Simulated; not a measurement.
# Li on Al(100): change of the work function

Wanted: Δφ(θ) for Li/Al(100), starting from the hollow site.

Program: an electronic-structure code. Level of theory: plane-wave DFT, PBE, built-in PAW. Results are calculated unless marked as measured.

**1. The structure**

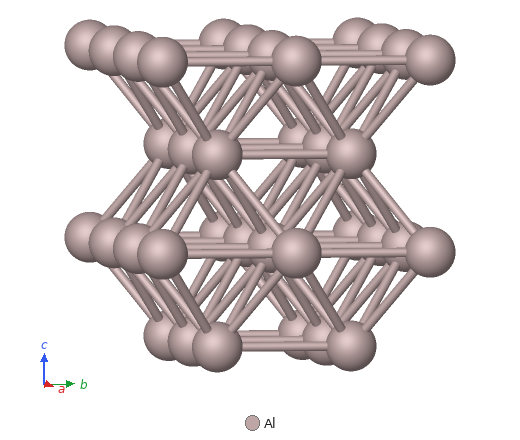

The cell as given, from the side, with the c axis up (aluminium light grey). 3×2×1 cells are drawn. Some periodic images of atoms are drawn too.

The cell holds 4 atoms: 4 Al. Its edges and angles: a = 2.864 Å, b = 2.864 Å, c = 24.075 Å, α = 90.0°, β = 90.0°, γ = 90.0°. Vacuum lies along c.

**2. The clean slab**

The bare slab comes first, as the zero from which every change is counted. The two lowest layers are held at bulk places and the upper ones relax. The dipole correction removes the false field that a one-sided slab makes across the periodic vacuum, so each face gets a flat vacuum level of its own.

File input.yaml:

```yaml
crystal:
  lattice:
    - [2.8637824638, 0.0, 0.0]
    - [0.0, 2.8637824638, 0.0]
    - [0.0, 0.0, 24.075]
  atoms:
    - { symbol: Al, position: [0.5, 0.5, 0.3738317757] }
    - { symbol: Al, position: [0.0, 0.0, 0.4579439252] }
    - { symbol: Al, position: [0.5, 0.5, 0.5420560748] }
    - { symbol: Al, position: [0.0, 0.0, 0.6261682243] }
kpoints:
  mp_grid: { grid: [12, 12, 1] }
hamiltonian:
  xc: pbe
scf:
  occupations: { method: fermi_dirac, width: 0.1 }
  convergence: { dr2_threshold: 1.0e-08 }
efield:
  axis: 3
  dipole_correction: true
  ramp_position: 0.97
  ramp_width: 0.06
relax:
  f_tol: 0.02
  max_steps: 60
  constraints: [{ sites: [0, 1] }]
output:
  write_potential: true
  write_density: true
  volumetric_format: npy
```

Launch:

```console
$ dft run input.yaml --threads 2 --pin off --max-ram 4096MiB --backend cpu --events-out ev --progress --plain --runs-dir out
```

Numbers of over 12 decimals in the logs are rounded to 6 here.

The log of the run:

```text
Engine: dft, x86_64-unknown-linux-gnu
Pseudopotentials: kind: paw
Pseudopotential: Al, paw, valence charge 3, recommended cutoff 420 eV (normal), Al.paw
Functional definition: PBE
  parameter kappa = 0.804
  parameter beta = 0.066725
  exchange = pbe_x(kappa = kappa, mu = beta*pi^2/3)
  correlation = pbe_c(beta = beta)
Crystal: 4 atoms, lattice volume = 197.445 Å³
Basis set: ecut = 420 eV, 3877 PW (Γ), exchange–correlation on 40×40×324 points (8 copies of the dense FFT grid, shifted against one another)
Bands: 10, of which v1, the nominal top of the filled ones, is band 6 counted from 1 (5 counted from 0)
Symmetry: 8 space group operations
k-points: 28 of 144
Non-local potential: Al, projectors of the file, l = 0: 2, l = 1: 2, l = 2: 1
PAW form: soft (Blöchl's): semilocal exchange-correlation on the pseudo side does not see the compensation charge
PAW one-centre angular grid: Al, 110 points (default); XC on 64 Gauss nodes
Initial density: superposition of atomic densities (neutral atoms: chi_scale 0, normalization atom), corrected by the library's trained network
Initial wavefunctions: pseudopotential atomic-orbital guess
Functional: x = pbe(κ = 0.804, μ = 0.219515), c = pbe(β = 0.066725)
SCF iter   1: F=—  HF=-2149.073312 eV  |F-HF|=—  |Δ(HF+E_count)|=         —  Δρ=1.35e-3  dr2=4.43e-2  ethr=1.77e-3  p=0.000 e·Å  D=5.93e-14 V/Å  ΔV_dip=-0.00 eV  dr2_dipole=8.89e-8  V_vac-E_F(+/−)=4.19/4.19 eV  ⟨swp⟩=7.7  Hψ=2497  notcnv=0
efield: sawtooth ramp at fractional position 0.9700 (set: `efield.ramp_position`, or a place that a band, a saddle search or an elastic batch's reference lends), width 0.0600; the density the first Hamiltonian is built on has a dipole p = 0.000 e·Å; the dipole correction subtracts the counter field D = 5.93e-14 V/Å, which shifts the + side's vacuum level by -0.00 eV against the − side's; the planar-averaged density in the ramp window peaks in size at 7.4e-6 e/Å³
preconditioner: auto → LDOS  [metal: Δε(μ)=0.111 eV  Ē_g=6.245 eV  σ=0.100 eV  W_gap=0.27  n_scr=12 (ndim 8)  ℏωp=9.2 eV  f_vac=0.539  D(μ)=1.77/eV (n_scr^D=8)  β→1.0]
SCF iter   2: F=—  HF=-2149.069338 eV  |F-HF|=—  |Δ(HF+E_count)|=   3.97e-3  Δρ=3.72e-4  dr2=2.51e-4  ethr=3.69e-4  p=-0.000 e·Å  D=-1.60e-6 V/Å  ΔV_dip=0.00 eV  dr2_dipole=1.12e-7  V_vac-E_F(+/−)=4.30/4.30 eV  ⟨swp⟩=1.2  Hψ=520  notcnv=0
SCF iter   3: F=—  HF=-2149.069584 eV  |F-HF|=—  |Δ(HF+E_count)|=   2.46e-4  Δρ=6.51e-5  dr2=6.56e-5  ethr=2.09e-6  p=0.000 e·Å  D=1.18e-6 V/Å  ΔV_dip=-0.00 eV  dr2_dipole=1.43e-9  V_vac-E_F(+/−)=4.30/4.30 eV  ⟨swp⟩=2.6  Hψ=553  notcnv=0
SCF iter   4: F=—  HF=-2149.069765 eV  |F-HF|=—  |Δ(HF+E_count)|=   1.81e-4  Δρ=1.90e-5  dr2=7.49e-6  ethr=5.47e-7  p=0.000 e·Å  D=1.08e-6 V/Å  ΔV_dip=-0.00 eV  dr2_dipole=3.06e-11  V_vac-E_F(+/−)=4.30/4.30 eV  ⟨swp⟩=1.4  Hψ=323  notcnv=0
SCF iter   5: F=—  HF=-2149.069768 eV  |F-HF|=—  |Δ(HF+E_count)|=   2.46e-6  Δρ=2.85e-6  dr2=1.76e-8  ethr=6.24e-8  p=0.000 e·Å  D=1.09e-7 V/Å  ΔV_dip=-0.00 eV  dr2_dipole=2.58e-10  V_vac-E_F(+/−)=4.30/4.30 eV  ⟨swp⟩=2.1  Hψ=349  notcnv=0
SCF iter   6: F=-2149.069768 eV  HF=-2149.069768 eV  |F-HF|=2.21e-9  |Δ(HF+E_count)|=   1.32e-7  Δρ=9.92e-7  dr2=8.45e-9  ethr=8.33e-11  p=0.000 e·Å  D=2.72e-7 V/Å  ΔV_dip=-0.00 eV  dr2_dipole=9.45e-11  V_vac-E_F(+/−)=4.30/4.30 eV  ⟨swp⟩=10.3  Hψ=2054  notcnv=0
SCF 1 converged in 6 iterations: F = -2149.069768 eV  dr2 = 8.45e-9
  greatest PAW one-centre occupation: 0.476 electrons in one spin orbital (limit 2), on the Al atom at site 0 (counted from 0), in its partial waves of l = 0
relax step   1: F+E_penalty+E_count = -2149.06976777 eV  Δ(F+E_penalty+E_count) = +0.000e0 eV  max|allowed force component| = 8.598e-2 eV/Å  Δτ_max = 0.0000 Å  (6 SCF iters, accepted)
Initial density: handed on by an earlier stage of this run
Initial wavefunctions: those handed on with the density
iter 1 solved again at ethr=3.58e-5 eV; its pass at ethr=3.10e-3 eV (dr2=4.30e-3 eV) is discarded
SCF iter   1: F=—  HF=-2149.070735 eV  |F-HF|=—  |Δ(HF+E_count)|=         —  Δρ=3.87e-4  dr2=4.25e-3  ethr=3.58e-5  p=0.000 e·Å  D=2.72e-7 V/Å  ΔV_dip=-0.00 eV  dr2_dipole=8.48e-4  V_vac-E_F(+/−)=4.30/4.30 eV  ⟨swp⟩=1.1  Hψ=1337  notcnv=0
efield: sawtooth ramp at fractional position 0.9700 (set: `efield.ramp_position`, or a place that a band, a saddle search or an elastic batch's reference lends), width 0.0600; the density the first Hamiltonian is built on has a dipole p = 0.000 e·Å; the dipole correction subtracts the counter field D = 2.72e-7 V/Å, which shifts the + side's vacuum level by -0.00 eV against the − side's; the planar-averaged density in the ramp window peaks in size at 1.1e-7 e/Å³
preconditioner: auto → LDOS  [metal: Δε(μ)=0.091 eV  Ē_g=6.216 eV  σ=0.100 eV  W_gap=0.22  n_scr=12 (ndim 8)  ℏωp=9.2 eV  f_vac=0.537  D(μ)=1.89/eV (n_scr^D=10)  β→1.0]
SCF iter   2: F=—  HF=-2149.070368 eV  |F-HF|=—  |Δ(HF+E_count)|=   3.66e-4  Δρ=2.37e-4  dr2=6.53e-4  ethr=3.54e-5  p=0.000 e·Å  D=5.37e-5 V/Å  ΔV_dip=-0.00 eV  dr2_dipole=5.89e-5  V_vac-E_F(+/−)=4.30/4.30 eV  ⟨swp⟩=2.3  Hψ=395  notcnv=0
SCF iter   3: F=—  HF=-2149.070334 eV  |F-HF|=—  |Δ(HF+E_count)|=   3.39e-5  Δρ=4.24e-5  dr2=3.63e-5  ethr=5.44e-6  p=0.000 e·Å  D=3.76e-4 V/Å  ΔV_dip=-0.01 eV  dr2_dipole=5.08e-6  V_vac-E_F(+/−)=4.29/4.30 eV  ⟨swp⟩=2.6  Hψ=441  notcnv=0
SCF iter   4: F=—  HF=-2149.070508 eV  |F-HF|=—  |Δ(HF+E_count)|=   1.74e-4  Δρ=8.66e-6  dr2=3.60e-7  ethr=3.03e-7  p=0.000 e·Å  D=3.71e-4 V/Å  ΔV_dip=-0.01 eV  dr2_dipole=7.79e-10  V_vac-E_F(+/−)=4.29/4.30 eV  ⟨swp⟩=1.8  Hψ=407  notcnv=0
SCF iter   5: F=—  HF=-2149.070509 eV  |F-HF|=—  |Δ(HF+E_count)|=   4.41e-7  Δρ=2.82e-6  dr2=1.68e-8  ethr=3.00e-9  p=0.000 e·Å  D=3.75e-4 V/Å  ΔV_dip=-0.01 eV  dr2_dipole=8.10e-10  V_vac-E_F(+/−)=4.29/4.30 eV  ⟨swp⟩=2.5  Hψ=523  notcnv=0
SCF iter   6: F=-2149.070509 eV  HF=-2149.070509 eV  |F-HF|=3.50e-9  |Δ(HF+E_count)|=   4.54e-8  Δρ=6.31e-7  dr2=1.37e-9  ethr=8.33e-11  p=0.000 e·Å  D=3.78e-4 V/Å  ΔV_dip=-0.01 eV  dr2_dipole=1.03e-10  V_vac-E_F(+/−)=4.29/4.30 eV  ⟨swp⟩=9.2  Hψ=1841  notcnv=0
SCF 2 converged in 6 iterations: F = -2149.070509 eV  dr2 = 1.37e-9
  greatest PAW one-centre occupation: 0.477 electrons in one spin orbital (limit 2), on the Al atom at site 3 (counted from 0), in its partial waves of l = 0
relax step   2: F+E_penalty+E_count = -2149.07050878 eV  Δ(F+E_penalty+E_count) = -7.410e-4 eV  max|allowed force component| = 1.989e-2 eV/Å  Δτ_max = 0.0157 Å  (6 SCF iters, accepted)
NSCF: frozen V_eff on 28 k-points
the search or the solves at the SCF's close seem to have found levels that the self-consistency loop had missed (the run counts 1). By its estimate they hold under 1e-12 electrons; where the run keeps them, the occupations were computed again with them
WARN: The output density's exchange-correlation potential varies sharply where the density is thin. Do not read a vacuum level from v_tot or v_xc, or from such a field of the output density. On a cell that repeats whose density bears no net charge and no dipole along the vacuum's axis use v_es (v_loc + v_h of the components); under efield.dipole_correction with no amplitude use v_es + v_field, which holds any externa [...]
SCF converged after 6 iterations
Free energy (F): -2149.070509 eV
Harris-Foulkes:  -2149.070509 eV  (|F-HF|=3.50e-9)
Internal energy: -2149.011085 eV  (E = F + TS)
E sigma→0 (E₀):  -2149.040797 eV
Entropy (-TS):   -0.059424 eV (-14.856 meV/atom)
Fermi energy:    -0.147918 eV
Dipole field:    D = 0.000364 V/Å  (p = 0.000397 e·Å, saw-weighted, corrected)
Work function:   Φ+ = 4.2929 eV   Φ− = 4.3016 eV
Levels:          The Fermi level and band energies are counted from a zero that moves with the ramp; work functions are not
--- Per-component energies (eV) ---
  E_band       = -50.329324
  E_kinetic    = 85.713780
  E_local      = -2761.718003  (includes V_loc(G=0)·N_el)
  E_nonlocal   = 41.955322
  E_hartree    = 1354.964306
  E_xc         = -155.889556
  E_vxc        = -111.721352  (∫ρ·V_xc dr)
  E_paw        = -1869.136310  (= ΣΔE_a)
  E_vpaw       = -14.488216  (= ΣTr[D̂ρ^β])
  E_aug_tail   = -0.000009  (compensation charges beyond the density's cutoff)
  E_efield     = 0.000000  (sawtooth field / dipole correction)
  E_vefield    = 0.000005  (∫n·V_field dr)
  E_ewald      = 1155.099385
  E_smearing   = -0.059424  (= −TS)
  E_closure    = 0.000000  (closes the sum)
  Σ components = -2149.070509   (vs F -2149.070509, Δ=0.00e0)
--- Forces (eV/Å), atoms counted from 1 ---
  atom   1  Al    -0.00000000     0.00000000    -0.04353653
  atom   2  Al     0.00000000     0.00000000     0.03675537
  atom   3  Al    -0.00000000     0.00000000     0.01989356
  atom   4  Al    -0.00000000     0.00000000    -0.01311346
  max |Σ_I F_I| component: 1.06e-6 eV/Å
--- Band table (eV; the first three rows and the last of 28) ---
  k-point 0: bands = ["-10.7344", "-9.3519", "-7.2434", "-4.4197", "-2.1006", "1.3274", "3.2832", "4.1394", "4.3751", "5.5434"]
  k-point 1: bands = ["-10.6095", "-9.2280", "-7.1208", "-4.2979", "-1.9846", "1.4396", "3.4047", "3.5200", "4.2685", "4.4924"]
  k-point 2: bands = ["-10.2356", "-8.8569", "-6.7537", "-3.9335", "-1.6377", "1.1533", "1.8770", "2.5034", "3.7893", "4.4870"]
  k-point 27: bands = ["-2.5943", "-2.5943", "-1.3140", "-1.3140", "-1.2842", "-1.2630", "0.1501", "0.1695", "0.6486", "0.6486"]
--- Relaxed structure (2 steps of the walk, 2 accepted, 0 SCFs on fresh bases) ---
  F+E_penalty+E_count = -2149.07050878 eV   max|allowed force component| = 1.989e-2 eV/Å
  atoms:
    - { symbol: Al, position: [0.5, 0.5, 0.373832] }
    - { symbol: Al, position: [0.0, 0.0, 0.457944] }
    - { symbol: Al, position: [0.5, 0.5, 0.541405] }
    - { symbol: Al, position: [0, 0.0, 0.626621] }
```

It took 8.1 s on 2 threads of Intel Xeon Platinum 8259CL at 2.50GHz (Skylake/Cascade Lake), shared host; peak memory 0.45 GiB.

Relaxation path:

```
step  energy less that of the first step (eV)  largest force component (eV/Å)
   1                                   0.0000                          0.0860
   2                                  -0.0007                          0.0199
```

The run keeps the 8 symmetry operations that it works with, so distortions that break them were not tested.

The atoms that moved most (Å):

```csv
atom,dx,dy,dz,length
Al3,0.000,0.000,-0.016,0.016
Al4,0.000,0.000,0.011,0.011
```

The relaxed structure:

```cif
data_structure
_symmetry_space_group_name_H-M 'P 1'
_symmetry_Int_Tables_number 1
_cell_length_a 2.8638
_cell_length_b 2.8638
_cell_length_c 24.0750
_cell_angle_alpha 90.000
_cell_angle_beta 90.000
_cell_angle_gamma 90.000
_cell_volume 197.45
loop_
_atom_site_label
_atom_site_type_symbol
_atom_site_fract_x
_atom_site_fract_y
_atom_site_fract_z
_atom_site_occupancy
Al1 Al 0.50000 0.50000 0.37383 1
Al2 Al 0.00000 0.00000 0.45794 1
Al3 Al 0.50000 0.50000 0.54141 1
Al4 Al 0.00000 0.00000 0.62662 1
```

Numbers from this step:

* energy at zero smearing: -2149.0408 eV
* work function, upper face: 4.293 eV
* dipole along the normal: 3.97e-4 e·Å

Running mean over 2.025 Å of the planar mean; the ramp of the sawtooth is left out. Table of electron's electrostatic potential energy less the Fermi level by z:

```
z (Å)  electron's electrostatic potential energy less the Fermi level (eV)
    3                                                                 4.30
    4                                                                 4.30
    5                                                                 4.30
    6                                                                 4.23
    7                                                                 3.50
    8                                                               -0.524
    9                                                                -4.18
   10                                                                -4.56
   11                                                                -4.58
   12                                                                -4.62
   13                                                                -4.56
   14                                                                -4.45
   15                                                                -4.25
   16                                                               -0.942
   17                                                                 3.30
   18                                                                 4.21
   19                                                                 4.29
   20                                                                 4.29
   21                                                                 4.29
```

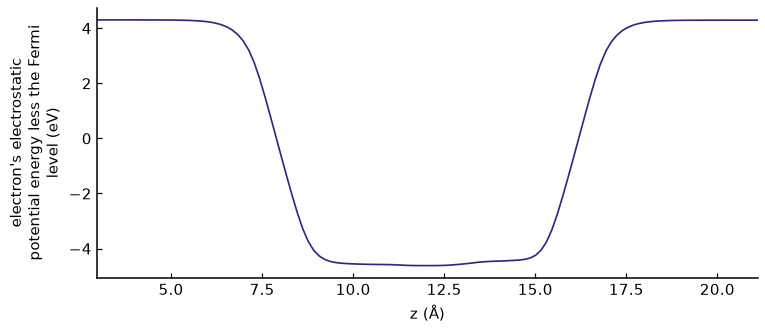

Electron's electrostatic potential energy less the Fermi level against z.

The relaxation took 2 steps and lowered the energy by 7.4e-4 eV; the largest force on the free atoms ends at 0.020 eV/Å.

The work function of the upper face is 4.29 eV.

(Continued in part 2 of 4.)

[Logs are printed without paths, hosts, clocks, repeated set-up lines and the standing remarks that a program may print on its own settings, such as how far it seeks lower states.]

[Hosts, paths, dates, database ids (printed as entryN), source tags and the programs' standing remarks are cut or masked in the printed files.]

[Maps of the electrostatic potential energy from the program leave out the sawtooth potential of an applied field or a dipole correction, so their vacuum need not be flat; planar profiles and work functions include it.]
